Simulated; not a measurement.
# Run report: C2H4F2, geometry relaxation

System: C2H4F2, SMILES FCCF.
Method: RKS PBE0-D4/def2-SVPD.

Figures and captions count atoms from 1; the log counts them from 0 in places.

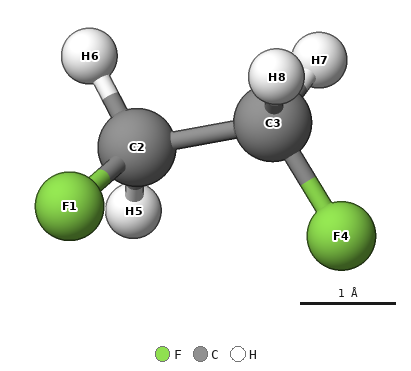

**Figure 1.** The input geometry (ball-and-stick view, seen at a tilt; atoms are numbered from 1 in the order of the input). Bond lengths as drawn: C–C 1.51 Å, C–F 1.40 Å and C–H 1.11 Å.

Key numbers:

| quantity | value |
| --- | --- |
| outcome | converged |
| total energy | −7559.8202 eV |
| mean-field energy | −7559.7462 eV |
| largest force (length of the vector) at the end | 0.001 eV/Å |
| hardware | 1 thread of Arm Neoverse V2, 112 GiB of memory available, shared host |
| wall time | 24 s |
| peak memory | 0.2 GiB |

The input:
```yaml
crystal:
  periodic: [false, false, false]
  atoms:
    - { symbol: F, position_ang: [-1.31538, 0.776702, 0.878794] }
    - { symbol: C, position_ang: [-0.103486, 0.715208, 0.185753] }
    - { symbol: C, position_ang: [0.232515, -0.708724, -0.183545] }
    - { symbol: F, position_ang: [-0.614558, -1.173972, -1.192835] }
    - { symbol: H, position_ang: [-0.196618, 1.345446, -0.722221] }
    - { symbol: H, position_ang: [0.692075, 1.127158, 0.842337] }
    - { symbol: H, position_ang: [1.27716, -0.760073, -0.557331] }
    - { symbol: H, position_ang: [0.120292, -1.378845, 0.693148] }
basis:
  gaussian: { orbitals: def2-SVPD }
hamiltonian:
  xc: pbe0
  dispersion: d4
output:
  forces: true
relax:
  f_tol: 0.003
  max_steps: 120
```

Launched with:
```bash
dft run input.yaml --threads 1 --pin off --max-ram 2560MiB --backend cpu --events-out ev --progress --plain --runs-dir out
```

The program's output:
```
The last accepted step is kept in [file] (removed where the run ends without a failure and the disk answers)
Engine: dft, aarch64-unknown-linux-gnu
Functional definition: PBE0
  parameter a = 0.25
  parameter kappa = 0.804
  parameter beta = 0.06672455060314922
  exchange = (1 - a)*pbe_x(kappa = kappa, mu = beta*pi^2/3) + a*exact_x
  correlation = pbe_c(beta = beta)
964 factors; their error is unknown
mean field evaluation 1: about -7557.6965 eV, gradient 3.2e1 eV
mean field evaluation 2: about -7557.5211 eV, gradient 3.6e1 eV
mean field evaluation 4: about -7559.7033 eV, gradient 1.8e0 eV
mean field evaluation 8: about -7559.7117 eV, gradient 2.4e-2 eV
mean field -7559.72602362 eV, -277.8148072018 hartree, gradient 7.0e-5 eV, S^2 0.000000; 0 other end points of the search recorded, 0 dependent functions left out
the calculation of the forces begins
reference -7559.72605364 eV, -277.8148083049 hartree; 17, 17 occupied and 101, 101 virtual orbitals, 964 factors
relax step   1: F+E_penalty+E_count = -7559.79984231 eV  Δ(F+E_penalty+E_count) = +0.000e0 eV  max|allowed force component| = 6.088e-1 eV/Å  Δτ_max = 0.0000 Å  (24 SCF iters, accepted)
these checks for a lower state are left out or cut short: starts, cluster_reference, orbital_swaps, neighbouring_geometries, increment
964 factors; their error is unknown
mean field evaluation 16: about -7559.7226 eV, gradient 1.5e0 eV
mean field -7559.74312817 eV, -277.8154357822 hartree, gradient 5.9e-6 eV, S^2 0.000000; 0 other end points of the search recorded, 0 dependent functions left out
the calculation of the forces begins
reference -7559.74315807 eV, -277.8154368810 hartree; 17, 17 occupied and 101, 101 virtual orbitals, 964 factors
relax step   2: F+E_penalty+E_count = -7559.81705419 eV  Δ(F+E_penalty+E_count) = -1.721e-2 eV  max|allowed force component| = 2.456e-1 eV/Å  Δτ_max = 0.0134 Å  (29 SCF iters, accepted)
these checks for a lower state are left out or cut short: starts, cluster_reference, orbital_swaps, neighbouring_geometries, increment
964 factors; their error is unknown
mean field -7559.74606100 eV, -277.8155435618 hartree, gradient 5.8e-6 eV, S^2 0.000000; 0 other end points of the search recorded, 0 dependent functions left out
the calculation of the forces begins
reference -7559.74609089 eV, -277.8155446604 hartree; 17, 17 occupied and 101, 101 virtual orbitals, 964 factors
relax step   3: F+E_penalty+E_count = -7559.82005363 eV  Δ(F+E_penalty+E_count) = -2.999e-3 eV  max|allowed force component| = 5.339e-2 eV/Å  Δτ_max = 0.0062 Å  (29 SCF iters, accepted)
these checks for a lower state are left out or cut short: starts, cluster_reference, orbital_swaps, neighbouring_geometries, increment
964 factors; their error is unknown
mean field evaluation 32: about -7559.7461 eV, gradient 2.0e-1 eV
mean field -7559.74618265 eV, -277.8155480322 hartree, gradient 5.8e-6 eV, S^2 0.000000; 0 other end points of the search recorded, 0 dependent functions left out
the calculation of the forces begins
reference -7559.74621256 eV, -277.8155491315 hartree; 17, 17 occupied and 101, 101 virtual orbitals, 964 factors
relax step   4: F+E_penalty+E_count = -7559.82018474 eV  Δ(F+E_penalty+E_count) = -1.311e-4 eV  max|allowed force component| = 1.485e-2 eV/Å  Δτ_max = 0.0018 Å  (30 SCF iters, accepted)
these checks for a lower state are left out or cut short: starts, cluster_reference, orbital_swaps, neighbouring_geometries, increment
964 factors; their error is unknown
mean field -7559.74620456 eV, -277.8155488376 hartree, gradient 1.4e-5 eV, S^2 0.000000; 0 other end points of the search recorded, 0 dependent functions left out
the calculation of the forces begins
reference -7559.74623449 eV, -277.8155499373 hartree; 17, 17 occupied and 101, 101 virtual orbitals, 964 factors
relax step   5: F+E_penalty+E_count = -7559.82020884 eV  Δ(F+E_penalty+E_count) = -2.410e-5 eV  max|allowed force component| = 3.527e-3 eV/Å  Δτ_max = 0.0018 Å  (22 SCF iters, accepted)
these checks for a lower state are left out or cut short: starts, cluster_reference, orbital_swaps, neighbouring_geometries, increment
964 factors; their error is unknown
mean field -7559.74620587 eV, -277.8155488857 hartree, gradient 2.3e-5 eV, S^2 0.000000; 0 other end points of the search recorded, 0 dependent functions left out
the calculation of the forces begins
reference -7559.74623579 eV, -277.8155499853 hartree; 17, 17 occupied and 101, 101 virtual orbitals, 964 factors
relax step   6: F+E_penalty+E_count = -7559.82021171 eV  Δ(F+E_penalty+E_count) = -2.873e-6 eV  max|allowed force component| = 1.174e-3 eV/Å  Δτ_max = 0.0012 Å  (21 SCF iters, accepted)
964 factors; their error is unknown
mean field evaluation 64: about -7559.7462 eV, gradient 8.1e-5 eV
```

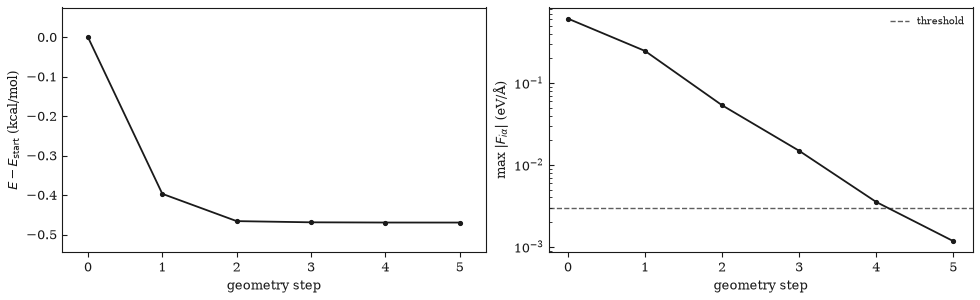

**Figure 2.** Progress of the relaxation, step by step (the first geometry is step 0 here and step 1 in the log).

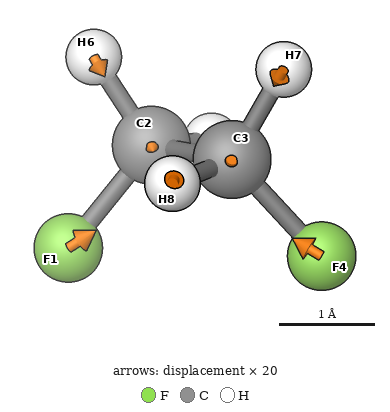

**Figure 3.** The starting structure with the displacements as orange arrows, magnified 20 times (ball-and-stick view, seen at a tilt). The two geometries are laid on each other by the best rigid fit. The largest moves after the best rigid fit, 0.019 Å, are those of F1 and F4. Largest moves by element: F 0.019 Å, H 0.014 Å, C 0.005 Å. Distances before and after: C3–F4 1.397 → 1.378 Å, C2–H5 1.109 → 1.101 Å, C2–C3 1.509 → 1.501 Å. After 5 geometry steps the energy has fallen by 0.47 kcal/mol. The largest force component goes from 0.61 to 0.0012 eV/Å. (Atoms are counted from 1 in the order of the input.)

```
mean field -7559.74620587 eV, -277.8155488857 hartree, gradient 2.3e-5 eV, S^2 0.000000; 1 other end points of the search recorded, 0 dependent functions left out
the calculation of the forces begins
reference -7559.74623579 eV, -277.8155499853 hartree; 17, 17 occupied and 101, 101 virtual orbitals, 964 factors
Total energy: -7559.82024163 eV, -277.8182696499 hartree
Atom 0 at    -1.302099     0.770483     0.866831 Å, force    -0.000299    -0.000494    -0.000266 eV/Å
Atom 1 at    -0.105672     0.710320     0.185767 Å, force    -0.000643     0.000311    -0.001033 eV/Å
Atom 2 at     0.228718    -0.704976    -0.184372 Å, force    -0.000724    -0.000612     0.000816 eV/Å
Atom 3 at    -0.608655    -1.163952    -1.177877 Å, force    -0.000523     0.000348     0.000145 eV/Å
Atom 4 at    -0.192099     1.335739    -0.715836 Å, force     0.000099    -0.000663     0.000198 eV/Å
Atom 5 at     0.684193     1.117167     0.837641 Å, force     0.001014     0.000115     0.000853 eV/Å
Atom 6 at     1.265106    -0.753709    -0.555689 Å, force     0.001174     0.000316    -0.000509 eV/Å
Atom 7 at     0.122508    -1.368171     0.687636 Å, force    -0.000099     0.000679    -0.000202 eV/Å
Dipole moment:     0.552412     0.108324     0.084864 e Å
```

Trajectory as extended XYZ (Å, eV, eV/Å), 6 frames, from step=1 to step=6:
```
8
Properties=species:S:1:pos:R:3:forces:R:3 step=1 energy=-7559.79984
F    -1.3154    0.7767    0.8788    0.6088  -0.0432  -0.3355
C    -0.1035    0.7152    0.1858   -0.2921   0.0186   0.1216
C     0.2325   -0.7087   -0.1835   -0.2181  -0.1163  -0.1989
F    -0.6146   -1.1740   -1.1928    0.4242   0.2444   0.4940
H    -0.1966    1.3454   -0.7222    0.0049  -0.1766   0.2544
H     0.6921    1.1272    0.8423   -0.2399  -0.1168  -0.1587
H     1.2772   -0.7601   -0.5573   -0.2999   0.0118   0.0752
H     0.1203   -1.3788    0.6931    0.0121   0.1781  -0.2521
8
Properties=species:S:1:pos:R:3:forces:R:3 step=2 energy=-7559.81705
F    -1.3040    0.7715    0.8740    0.2456  -0.0156  -0.1453
C    -0.1025    0.7125    0.1839   -0.1993  -0.0082   0.1448
C     0.2318   -0.7059   -0.1816   -0.1367  -0.0573  -0.1957
F    -0.6079   -1.1652   -1.1852    0.1686   0.0969   0.2088
H    -0.1986    1.3384   -0.7185    0.0219  -0.0528   0.0558
H     0.6867    1.1230    0.8377   -0.0487  -0.0238  -0.0555
H     1.2695   -0.7583   -0.5547   -0.0674   0.0011   0.0374
H     0.1170   -1.3730    0.6886    0.0158   0.0598  -0.0503
8
Properties=species:S:1:pos:R:3:forces:R:3 step=3 energy=-7559.82005
F    -1.3000    0.7696    0.8698    0.0168  -0.0070  -0.0126
C    -0.1040    0.7103    0.1854   -0.0534   0.0159   0.0365
C     0.2300   -0.7043   -0.1835   -0.0306  -0.0323  -0.0491
F    -0.6062   -1.1621   -1.1802    0.0084   0.0117   0.0162
H    -0.1962    1.3337   -0.7163    0.0132   0.0127  -0.0152
H     0.6844    1.1200    0.8365    0.0182   0.0020  -0.0043
H     1.2660   -0.7563   -0.5544    0.0154   0.0047   0.0096
H     0.1180   -1.3678    0.6867    0.0120  -0.0078   0.0191
8
Properties=species:S:1:pos:R:3:forces:R:3 step=4 energy=-7559.82018
F    -1.3006    0.7696    0.8689   -0.0009  -0.0004  -0.0019
C    -0.1051    0.7103    0.1856   -0.0149   0.0076   0.0112
C     0.2292   -0.7047   -0.1840   -0.0069  -0.0119  -0.0146
F    -0.6070   -1.1625   -1.1794   -0.0015   0.0000   0.0015
H    -0.1946    1.3346   -0.7162    0.0053   0.0031  -0.0039
H     0.6847    1.1188    0.8363    0.0075   0.0007  -0.0005
H     1.2657   -0.7551   -0.5542    0.0067   0.0020   0.0027
H     0.1197   -1.3681    0.6872    0.0047  -0.0011   0.0054
8
Properties=species:S:1:pos:R:3:forces:R:3 step=5 energy=-7559.82021
F    -1.3016    0.7702    0.8678   -0.0004   0.0000  -0.0005
C    -0.1057    0.7103    0.1858    0.0013   0.0005  -0.0032
C     0.2287   -0.7050   -0.1844    0.0004  -0.0001   0.0035
F    -0.6080   -1.1635   -1.1787   -0.0005  -0.0002   0.0003
H    -0.1930    1.3353   -0.7160   -0.0004   0.0007   0.0005
H     0.6846    1.1177    0.8369   -0.0002  -0.0010   0.0010
H     1.2655   -0.7541   -0.5548   -0.0003   0.0010  -0.0011
H     0.1215   -1.3681    0.6875    0.0001  -0.0008  -0.0005
8
Properties=species:S:1:pos:R:3:forces:R:3 step=6 energy=-7559.82021
F    -1.3021    0.7705    0.8668   -0.0003  -0.0005  -0.0003
C    -0.1057    0.7103    0.1858   -0.0006   0.0003  -0.0010
C     0.2287   -0.7050   -0.1844   -0.0007  -0.0006   0.0008
F    -0.6087   -1.1640   -1.1779   -0.0005   0.0003   0.0001
H    -0.1921    1.3357   -0.7158    0.0001  -0.0007   0.0002
H     0.6842    1.1172    0.8376    0.0010   0.0001   0.0009
H     1.2651   -0.7537   -0.5557    0.0012   0.0003  -0.0005
H     0.1225   -1.3682    0.6876   -0.0001   0.0007  -0.0002
```
